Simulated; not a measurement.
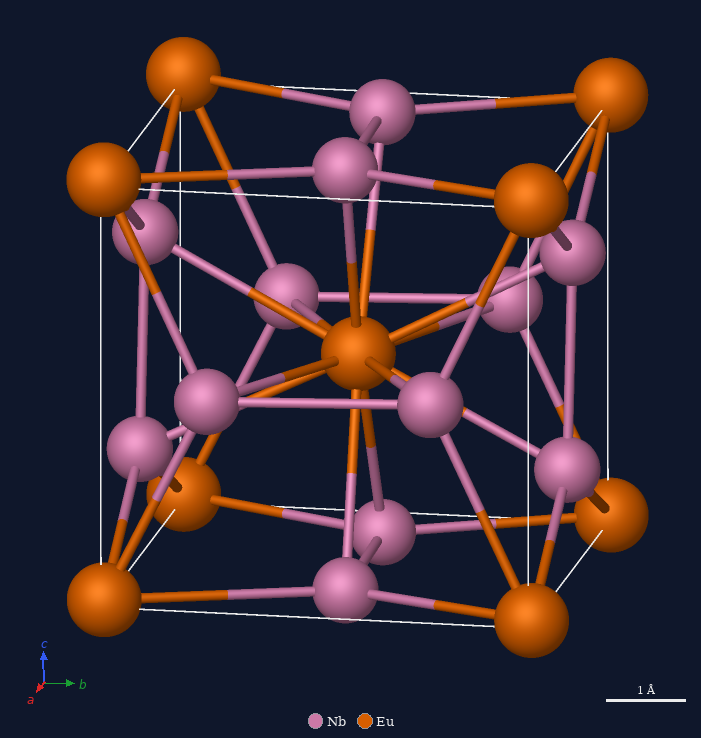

Ball-and-stick representation of a periodic structure, projected slightly off an axis. The unit cell is drawn as a box. Cell: a = 5.56 Å, b = 5.56 Å, c = 5.52 Å, α = 89.86°, β = 89.70°, γ = 88.78°.

Provenance: a generated cell, made by substituting some atoms of a known structure, with the atoms shaken; not relaxed. The program was used for an electronic-structure calculation on it.

> What can be read from this drawing?

Formula: EuNb3. All rotations and mirrors are lost; the group is P1. It is a distorted form of a primitive cubic structure, space group Pm-3n (No. 223) within 0.45 Å: Cr₃Si (A15) type. Content of the cell: 2 Eu, 6 Nb (Z = 2). Each Nb has four Eu and two Nb (about 3.0 to 3.2 Å to Eu, 2.7 to 2.9 Å to Nb). Eu is surrounded by twelve Nb at about 3.0 to 3.2 Å. Not all metal-metal contacts are counted. The bonds build a three-dimensional framework.

The calculation used DFT, PAW plane waves, r2SCAN, with a 500 eV plane-wave basis, k-mesh 3×3×3, Fermi-Dirac smearing of 0.1 eV, collinear spins.

> Which atoms carry magnetic moments in this run, and how do they order?

The state reached is ferromagnetic. Sizes: Eu 6.6 μB; net moment 14.3 μB in the run's cell of 8 atoms.

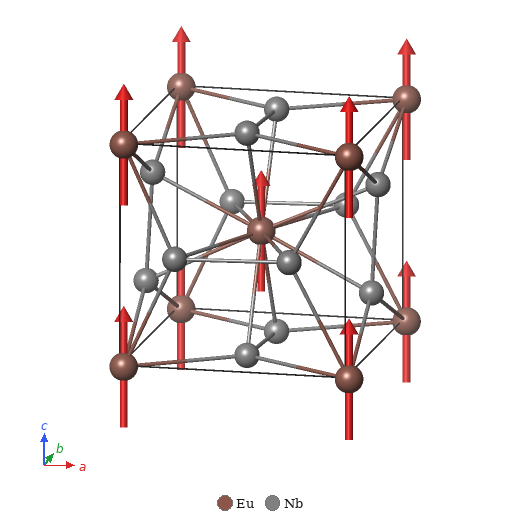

Site moments above 0.25 μB as arrows, small induced ones on non-metal atoms left out (red along the largest or up, blue against, purple across). The run's cell of 8 atoms is drawn, so axes and origin can differ from the first picture.

> Metal or not?

A metal: bands cross the Fermi level.

> List the Bader charges.

Eu +0.60 e; Nb -0.25 to -0.15 e.

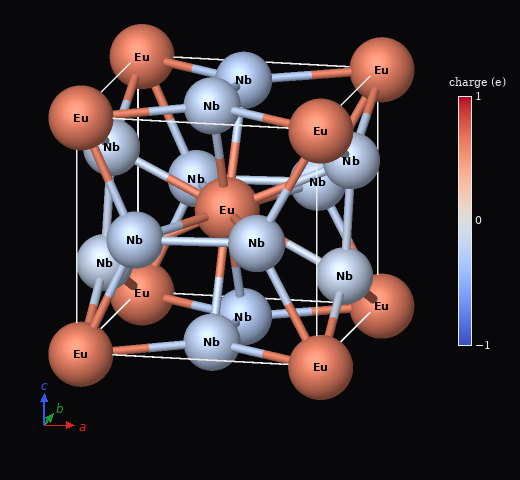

The atoms coloured by those charges. The run's cell of 8 atoms is drawn, so axes and origin can differ from the first picture.

> Is this an equilibrium geometry for the method given?

No. The largest force is 0.66 eV/Å, on Nb. The pressure is -4.9 GPa, so the cell would contract.

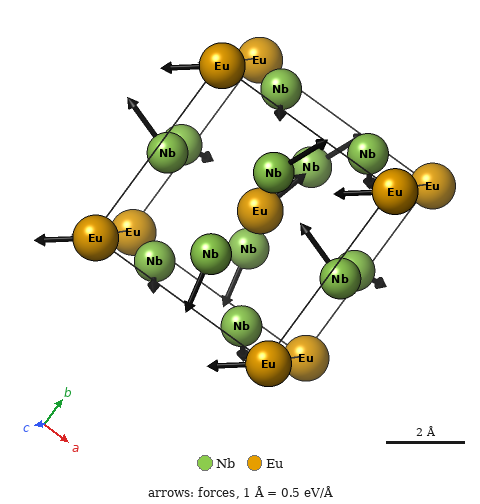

The forces as arrows. The run's cell of 8 atoms is drawn, so axes and origin can differ from the first picture.

Time and hardware: the run behind this (8 atoms in its input) took 5.8 min of wall time on one thread (processor not recorded). The program was a development build.
